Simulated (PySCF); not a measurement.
# triplet C3H4: levels of theory compared

We compute a comparison of 6 runs (U-revPBE/def2-SVPD, UBHLYP/def2-SVPD, UCAM-B3LYP/def2-SVPD, UM06-L/def2-SVPD, UPBE/def2-SVPD, UPBE0/def2-SVPD) of triplet C3H4. The job is set up through a Python script.

Program for the calculation: PySCF 2.14.0.

2 further runs of the same task are left out: 2 that didn't finish.

## 1. The system as given

C3H4 has 7 atoms, charge 0, and is taken as a triplet. As SMILES of the parent species, `C#CC`. The shape is that of a PBE0-D4/def2-TZVP optimisation. That shape belongs to the parent species and isn't relaxed for this state.

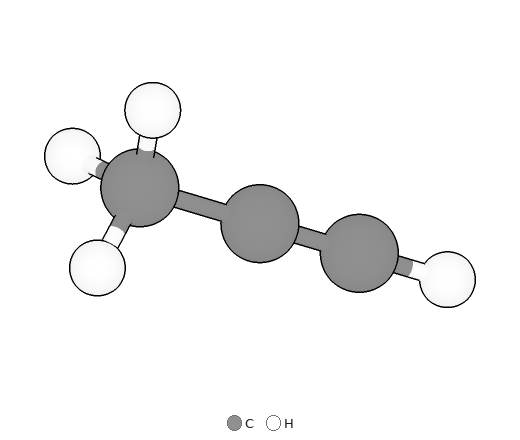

The structure, seen from a chosen angle (carbon grey, hydrogen white).

## 2. The energy at U-revPBE/def2-SVPD (run 1)

Input file calc.py:

```python
from pyscf import gto, dft

mol = gto.M(
    atom='''
C     -2.545820    -1.265304    -1.496588
C     -0.748955    -0.372257    -0.440514
C      1.421320     0.706361     0.835599
H     -4.138992    -2.056910    -2.433438
H      2.383379     2.072803    -0.376717
H      0.849753     1.677737     2.565379
H      2.779352    -0.762429     1.346279
''',
    spin=2,
    unit='bohr',
    charge=0,
    verbose=3,
    basis='def2-svpd',
    max_memory=1860,
)

ks = dft.UKS(mol, xc='revpbe')
ks.conv_tol = 1e-10
ks.grids.level = 5
ks.kernel()
if not ks.converged:
    ks = ks.newton().run(ks.mo_coeff, ks.mo_occ)

energy = ks.e_tot
print('Final energy', energy)
```

The run is started by

```console
$ OMP_NUM_THREADS=1 python calc.py
```

Output:

```text
WARN: HOMO -0.0527218626636446 >= LUMO -0.329497767641291

WARN: HOMO 0.0109938984153555 >= LUMO -0.141134192535094

WARN: HOMO -0.0721477458581363 >= LUMO -0.257083477466823

WARN: HOMO -0.0558558683146906 >= LUMO -0.236495161772057

WARN: HOMO -0.042973138564828 >= LUMO -0.213605990017589

WARN: HOMO -0.0382862303931724 >= LUMO -0.202915812258629

WARN: HOMO -0.0382560821759492 >= LUMO -0.202459056497559

WARN: HOMO -0.0383904707938467 >= LUMO -0.20260221372141

WARN: HOMO -0.0384154908256855 >= LUMO -0.202649834233579

WARN: HOMO -0.0384069383252856 >= LUMO -0.202632447624616

WARN: HOMO -0.0384138370982385 >= LUMO -0.202641552043241

WARN: HOMO -0.038414547478685 >= LUMO -0.202641838123384

WARN: HOMO -0.0384144479499682 >= LUMO -0.202641720030204

WARN: HOMO -0.0384145567645127 >= LUMO -0.202641800749513

converged SCF energy = -116.330268196901  <S^2> = 2.0057366  2S+1 = 3.003822
Final energy -116.33026819690096
```

Wall time 24 s (1 thread of Arm Neoverse V2, shared host); peak memory 0.47 GiB.

## 3. The energy at UBHLYP/def2-SVPD (run 2)

Input file calc.py:

```python
from pyscf import gto, dft

mol = gto.M(
    atom='''
C       -1.347190      -0.669570      -0.791960
C       -0.396330      -0.196990      -0.233110
C        0.752130       0.373790       0.442180
H       -2.190260      -1.088470      -1.287720
H        1.261230       1.096880      -0.199350
H        0.449670       0.887820       1.357540
H        1.470770      -0.403460       0.712420
''',
    basis='def2-svpd',
    max_memory=1860,
    charge=0,
    spin=2,
    verbose=4,
)

mf = dft.UKS(mol)
mf.xc = 'bhandhlyp'
mf.conv_tol = 1e-10
mf.grids.level = 5
mf.kernel()
if not mf.converged:
    mf = mf.newton().run(mf.mo_coeff, mf.mo_occ)

energy = mf.e_tot
print('E = %.10f Eh' % energy)
```

The run is started by

```console
$ OMP_NUM_THREADS=1 python calc.py
```

Output:

```text
PySCF version 2.14.0

[... 56 lines left out ...]
WARN: beta  nocc = 10  HOMO -0.322209062516316 >= LUMO -0.322208507736334
[... 7 lines left out ...]
WARN: HOMO -0.0923593941548475 >= LUMO -0.115605560097717
[... 56 lines left out ...]
converged SCF energy = -116.287034431355  <S^2> = 2.0087872  2S+1 = 3.0058524
E = -116.2870344314 Eh
```

It took 27 s on 1 thread of Arm Neoverse V2, shared host; peak memory 0.47 GiB.

Run 3 isn't shown in full; the table further down has it.

## 4. The energy at UM06-L/def2-SVPD (run 4)

Input file job.py:

```python
from pyscf import gto, dft

mol = gto.M(
    atom=[
    ('C', (-1.347190, -0.669570, -0.791960)),
    ('C', (-0.396330, -0.196990, -0.233110)),
    ('C', (0.752130, 0.373790, 0.442180)),
    ('H', (-2.190260, -1.088470, -1.287720)),
    ('H', (1.261230, 1.096880, -0.199350)),
    ('H', (0.449670, 0.887820, 1.357540)),
    ('H', (1.470770, -0.403460, 0.712420)),
],
    verbose=3,
    max_memory=1860,
    spin=2,
    basis='def2-svpd',
)

myscf = dft.UKS(mol)
myscf.xc = 'm06-l'
myscf.conv_tol = 1e-10
myscf.grids.level = 5
myscf.kernel()
if not myscf.converged:
    myscf = myscf.newton().run(myscf.mo_coeff, myscf.mo_occ)

energy = myscf.e_tot
print('E = %.10f Eh' % energy)
```

The run is started by

```console
$ OMP_NUM_THREADS=1 python job.py
```

Output:

```text
WARN: HOMO -0.0474042280277345 >= LUMO -0.342830674554518

WARN: HOMO 0.0317442810683199 >= LUMO -0.151635901156109

WARN: HOMO -0.0527488322503102 >= LUMO -0.252817993440088

WARN: HOMO -0.0440964151584473 >= LUMO -0.22271273030851

WARN: HOMO -0.0428556344283946 >= LUMO -0.192947180924445

WARN: HOMO -0.0398916028697909 >= LUMO -0.172864581862633

WARN: HOMO -0.0400477247043116 >= LUMO -0.173982302643372

WARN: HOMO -0.0400028982674829 >= LUMO -0.173950178242623

WARN: HOMO -0.0401647581530025 >= LUMO -0.173958983378428

WARN: HOMO -0.0401905735758792 >= LUMO -0.173940048658199

WARN: HOMO -0.040191143229106 >= LUMO -0.173932864571456

WARN: HOMO -0.0401904065606615 >= LUMO -0.173934691673087

WARN: HOMO -0.0401891073702743 >= LUMO -0.173933492857449

WARN: HOMO -0.0401898606158686 >= LUMO -0.173934425311241

WARN: HOMO -0.0401892328840265 >= LUMO -0.173933728284198

converged SCF energy = -116.342429509336  <S^2> = 2.0121167  2S+1 = 3.008067
E = -116.3424295093 Eh
```

It took 66 s on 1 thread of Arm Neoverse V2, shared host; peak memory 0.52 GiB.

Run 5 isn't shown in full; the table further down has it.

## 5. The energy at UPBE0/def2-SVPD (run 6)

Input file input.py:

```python
from pyscf import gto, dft

mol = gto.M(
    atom='''
C   -1.347190  -0.669570  -0.791960
C   -0.396330  -0.196990  -0.233110
C    0.752130   0.373790   0.442180
H   -2.190260  -1.088470  -1.287720
H    1.261230   1.096880  -0.199350
H    0.449670   0.887820   1.357540
H    1.470770  -0.403460   0.712420
''',
    spin=2,
    charge=0,
    basis='def2-svpd',
    max_memory=1860,
    verbose=4,
)

mf = dft.UKS(mol, xc='pbe0')
mf.conv_tol = 1e-10
mf.grids.level = 5
mf.kernel()
if not mf.converged:
    mf = mf.newton().run(mf.mo_coeff, mf.mo_occ)

energy = mf.e_tot
print('E = %.10f Eh' % energy)
```

The run is started by

```console
$ OMP_NUM_THREADS=1 python input.py
```

Output:

```text
PySCF version 2.14.0

[... 53 lines left out ...]
[... the frontier-level lines of each cycle are left out ...]
[... 9 lines left out ...]
[... 17 lines left out ...]
[... 17 lines left out ...]
[... 17 lines left out ...]
[... 1 line left out ...]
cycle= 11 E= -116.214219457859  delta_E= -1.49e-09  |g|= 8.74e-06  |ddm|= 0.000176


cycle= 12 E= -116.214219457948  delta_E= -8.94e-11  |g|= 3.55e-06  |ddm|= 6.95e-05


Extra cycle  E= -116.214219457962  delta_E= -1.39e-11  |g|= 3.43e-06  |ddm|= 1.95e-05
converged SCF energy = -116.214219457962  <S^2> = 2.0074394  2S+1 = 3.0049555
E = -116.2142194580 Eh
```

Run time: 23 s. Hardware: 1 thread of Arm Neoverse V2, shared host; peak memory 0.47 GiB.

## 6. All runs side by side

| run | level | energy (Eh) | dipole moment (D) | HOMO energy (eV) | ⟨S²⟩ | wall time |
| --- | --- | --- | --- | --- | --- | --- |
| 1 | U-revPBE/def2-SVPD | -116.330268 | 0.76 | -1.05 | 2.006 | 24 s |
| 2 | UBHLYP/def2-SVPD | -116.287034 | 0.74 | -3.20 | 2.009 | 27 s |
| 3 | UCAM-B3LYP/def2-SVPD | -116.287080 | 0.80 | -3.43 | 2.006 | 34 s |
| 4 | UM06-L/def2-SVPD | -116.342430 | 0.81 | -1.09 | 2.012 | 66 s |
| 5 | UPBE/def2-SVPD | -116.197256 | 0.79 | -1.07 | 2.005 | 24 s |
| 6 | UPBE0/def2-SVPD | -116.214219 | 0.77 | -2.21 | 2.007 | 23 s |

## 7. Results

| quantity | value |
| --- | --- |
| run 6: total energy | -116.21422 Eh |
| run 6: dipole moment | 0.77 D |
| run 6: HOMO energy (highest over α and β) | -2.21 eV |
| run 6: ⟨S²⟩ | 2.007 |

**Reading.** The dipole moment (its size) runs from 0.74 D (UBHLYP/def2-SVPD) to 0.81 D (UM06-L/def2-SVPD). Totals of different functionals can't be ranked against each other. All runs together took 3.3 min, the longest 66 s.
